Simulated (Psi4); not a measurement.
# Single-point calculation, with input and output: CH4ClGa

CH4ClGa, SMILES [CH3][GaH][Cl], computed with B3LYP/pcseg-1, RKS (Psi4 1.11).

The geometry comes from this level: PBE0-D4/def2-TZVP.

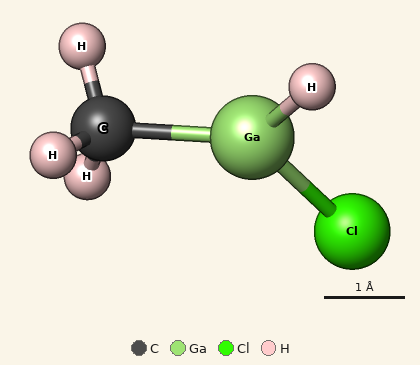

The structure as given in the input (ball-and-stick view, seen at a tilt). Sticks mark near contacts. Bond lengths as drawn: Cl–Ga 2.16 Å, C–Ga 1.95 Å, C–H 1.09 Å and Ga–H 1.56 Å.

### Results in brief

- outcome: converged
- total energy: −2425.454104 hartree
- basis functions: 79
- HOMO: −7.94 eV
- LUMO: −1.70 eV
- dipole moment: 2.72 D
- hardware: 1 thread of Intel Xeon @ 2.60GHz (Ice Lake), 24 GiB of memory available, shared host
- wall time: 11 s
- peak memory: 1 GiB

### Input (job.py)
```python
import psi4

psi4.set_memory(1600000000)
psi4.set_num_threads(1)
psi4.set_output_file('output.dat', False)

molecule = psi4.geometry("""
0 1
C     -0.730500     0.588300    -0.200700
Ga     0.846300    -0.538100     0.035700
Cl     0.865000    -1.794800     1.792800
H     -0.435900     1.637200    -0.283800
H     -1.418300     0.473600     0.636300
H     -1.245900     0.318700    -1.126000
H      2.119300    -0.684800    -0.854300
symmetry c1
""")

psi4.set_options({
    'basis': 'pcseg-1',
    'puream': True,
    'scf_type': 'pk',
    'dft_radial_points': 99,
    'dft_spherical_points': 590,
})

e, wfn = psi4.energy("b3lyp", return_wfn=True)
print(f'b3lyp energy: {e:.10f} Eh')
```

Launched with:
```bash
python job.py
```

### What the program printed
```
Psi4 1.11 release

   => Loading Basis Set <=

    Name: PCSEG-1
    Role: ORBITAL
    Keyword: BASIS

         ---------------------------------------------------------
                                   SCF
                              RKS Reference
                        1 Threads,   1525 MiB Core
         ---------------------------------------------------------

  ==> Geometry <==

    Molecular point group: c1
    Full point group: C1

    Geometry (in Angstrom), charge = 0, multiplicity = 1:

       Center              X                  Y                   Z               Mass
    ------------   -----------------  -----------------  -----------------  -----------------
         C           -1.387784288002     1.347378125775    -0.710214233138    12.000000000000
         GA           0.189015711998     0.220978125775    -0.473814233138    68.925573500000
         CL           0.207715711998    -1.035721874225     1.283285766862    34.968852682000
         H           -1.093184288002     2.396278125775    -0.793314233138     1.007825032230
         H           -2.075584288002     1.232678125775     0.126785766862     1.007825032230
         H           -1.903184288002     1.077778125775    -1.635514233138     1.007825032230
         H            1.462015711998     0.074278125775    -1.363814233138     1.007825032230

  Running in c1 symmetry.

  Rotational constants: A =      0.46309  B =      0.10596  C =      0.08764 [cm^-1]
  Rotational constants: A =  13883.17485  B =   3176.73605  C =   2627.23176 [MHz]
  Nuclear repulsion =  245.643998609539153

  Charge       = 0
  Multiplicity = 1
  Electrons    = 58
  Nalpha       = 29
  Nbeta        = 29

  ==> Algorithm <==

  SCF Algorithm Type is PK.
  DIIS enabled.
  MOM disabled.
  Fractional occupation disabled.
  Guess Type is SAD.
  Energy threshold   = 1.00e-06
  Density threshold  = 1.00e-06
  Integral threshold = 1.00e-12

  ==> Primary Basis <==

  Basis Set: PCSEG-1
    Blend: PCSEG-1
    Number of shells: 37
    Number of basis functions: 79
    Number of Cartesian functions: 83
    Spherical Harmonics?: true
    Max angular momentum: 2

  ==> DFT Potential <==

   => LibXC <=

    Version 7.1.2

   => Composite Functional: B3LYP <=

    B3LYP Hyb-GGA Exchange-Correlation Functional

    Deriv               =              1
    GGA                 =           TRUE
    Meta                =          FALSE

    Exchange Hybrid     =           TRUE
    MP2 Hybrid          =          FALSE

   => Exchange Functionals <=

    0.0800   Slater exchange
    0.7200         Becke 88

   => Exact (HF) Exchange <=

    0.2000               HF

   => Correlation Functionals <=

    0.1900   Vosko, Wilk & Nusair (VWN5_RPA)
    0.8100   Lee, Yang & Parr

   => LibXC Density Thresholds  <==

    XC_HYB_GGA_XC_B3LYP:  1.00E-15

   => Molecular Quadrature <=

    Radial Scheme          =       TREUTLER
    Pruning Scheme         =           NONE
    Nuclear Scheme         =       TREUTLER

    Blocking Scheme        =         OCTREE
    BS radius alpha        =              1
    Pruning alpha          =              1
    Radial Points          =             99
    Spherical Points       =            590
    Total Points           =         387640
    Total Blocks           =           2815
    Max Points             =            256
    Max Functions          =             78
    Weights Tolerance      =       1.00E-15

  ==> Integral Setup <==

  Using in-core PK algorithm.
   Calculation information:
      Number of atoms:                   7
      Number of AO shells:              37
      Number of primitives:             87
      Number of atomic orbitals:        83
      Number of basis functions:        79

      Integral cutoff                 1.00e-12
      Number of threads:                 1

  Performing in-core PK
  Using 9988760 doubles for integral storage.
  We computed 220846 shell quartets total.
  Whereas there are 247456 unique shell quartets.

  ==> DiskJK: Disk-Based J/K Matrices <==

    J tasked:                  Yes
    K tasked:                  Yes
    wK tasked:                  No
    Memory [MiB]:              452
    Schwarz Cutoff:          1E-12

  Cached 100.0% of DFT collocation blocks in 0.676 [GiB].

  Minimum eigenvalue in the overlap matrix is 1.3790423072E-02.
  Reciprocal condition number of the overlap matrix is 2.6010087422E-03.
    Using symmetric orthogonalization.

  ==> Pre-Iterations <==

  SCF Guess: Superposition of Atomic Densities via on-the-fly atomic UHF (no occupation information).

   -------------------------
    Irrep   Nso     Nmo
   -------------------------
     A         79      79
   -------------------------
    Total      79      79
   -------------------------

  ==> Iterations <==

                        Total Energy        Delta E     RMS |[F,P]|

   @RKS iter SAD: -2421.50428414995804   -2.42150e+03   0.00000e+00
   @RKS iter   1: -2424.59166094717148   -3.08738e+00   1.49111e-02 ADIIS/DIIS
   @RKS iter   2: -2424.31763370117369    2.74027e-01   2.04558e-02 ADIIS/DIIS
   @RKS iter   3: -2425.45199849180699   -1.13436e+00   6.29489e-04 ADIIS/DIIS
   @RKS iter   4: -2425.45330237931285   -1.30389e-03   4.46737e-04 ADIIS/DIIS
   @RKS iter   5: -2425.45400675934752   -7.04380e-04   1.68883e-04 ADIIS/DIIS
   @RKS iter   6: -2425.45410360228334   -9.68429e-05   1.44441e-05 DIIS
   @RKS iter   7: -2425.45410437981081   -7.77527e-07   2.92754e-06 DIIS
   @RKS iter   8: -2425.45410440716341   -2.73526e-08   1.17032e-06 DIIS
   @RKS iter   9: -2425.45410441250397   -5.34055e-09   2.52174e-07 DIIS
  Energy and wave function converged.

  ==> Post-Iterations <==

   Electrons on quadrature grid:
      Ntotal   =   57.9999988077 ; deviation = -1.192e-06

    Orbital Energies [Eh]
    ---------------------

    Doubly Occupied:

       1A   -372.468716     2A   -101.482605     3A    -45.876792
       4A    -40.656822     5A    -40.653527     6A    -40.652194
       7A    -10.178846     8A     -9.424102     9A     -7.189057
      10A     -7.185062    11A     -7.183606    12A     -5.511887
      13A     -3.820696    14A     -3.813423    15A     -3.809030
      16A     -0.880120    17A     -0.872194    18A     -0.871066
      19A     -0.868234    20A     -0.867346    21A     -0.785738
      22A     -0.700398    23A     -0.455341    24A     -0.420686
      25A     -0.417995    26A     -0.342195    27A     -0.334979
      28A     -0.320639    29A     -0.291848

    Virtual:

      30A     -0.062309    31A     -0.004287    32A      0.033668
      33A      0.081407    34A      0.099179    35A      0.106683
      36A      0.130181    37A      0.165107    38A      0.233544
      39A      0.236655    40A      0.253616    41A      0.267423
      42A      0.277223    43A      0.283453    44A      0.318654
      45A      0.396658    46A      0.417346    47A      0.459764
      48A      0.485963    49A      0.496341    50A      0.509544
      51A      0.618868    52A      0.622195    53A      0.626841
      54A      0.684978    55A      0.693001    56A      0.721860
      57A      0.761819    58A      0.794860    59A      0.838846
      60A      0.889307    61A      1.030857    62A      1.063453
      63A      1.427821    64A      1.506993    65A      1.841823
      66A      1.846608    67A      1.916015    68A      1.921030
      69A      1.943064    70A      2.017623    71A      2.133290
      72A      2.164454    73A      2.215031    74A      2.460617
      75A      2.649458    76A      2.661085    77A      2.987143
      78A      3.200945    79A      3.202661

    Final Occupation by Irrep:
              A
    DOCC [    29 ]
    NA   [    29 ]
    NB   [    29 ]

  @RKS Final Energy: -2425.45410441250397

   => Energetics <=

    Nuclear Repulsion Energy =            245.6439986095391532
    One-Electron Energy =               -3862.8377207748908404
    Two-Electron Energy =                1280.5529646617403614
    DFT Exchange-Correlation Energy =     -88.8133469088931093
    Empirical Dispersion Energy =           0.0000000000000000
    VV10 Nonlocal Energy =                  0.0000000000000000
    Total Energy =                      -2425.4541044125039662

Computation Completed

Properties will be evaluated at   0.000000,   0.000000,   0.000000 [a0]

Properties computed using the SCF density matrix

 Multipole Moments:

 ------------------------------------------------------------------------------------
     Multipole            Electronic (a.u.)      Nuclear  (a.u.)        Total (a.u.)
 ------------------------------------------------------------------------------------

 L = 1.  Multiply by 2.5417464519 to convert [e a0] to [Debye]
 Dipole X            :          4.5386092           -4.8112214           -0.2726122
 Dipole Y            :         -3.2810152            3.9841687            0.7031536
 Dipole Z            :          0.7498840           -1.5108843           -0.7610002
 Magnitude           :                                                    1.0713840

 ------------------------------------------------------------------------------------

	total time  =         10 seconds =       0.17 minutes
```

### Standard output
```
b3lyp energy: -2425.4541044125 Eh
```

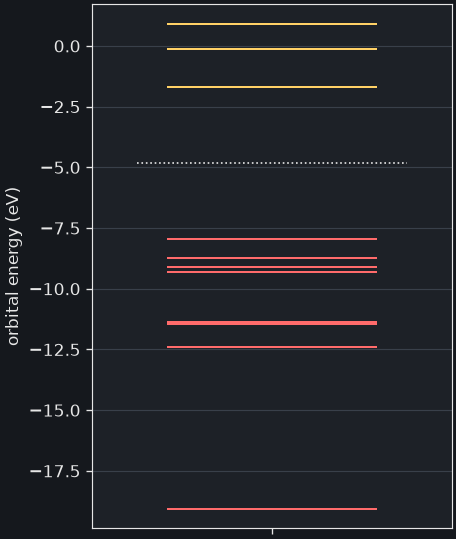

Orbital energies near the frontier; the dotted line parts filled from empty levels, and levels within 0.02 eV of each other stand side by side. Highest filled −7.94 eV, lowest empty −1.70 eV, 6.24 eV apart.
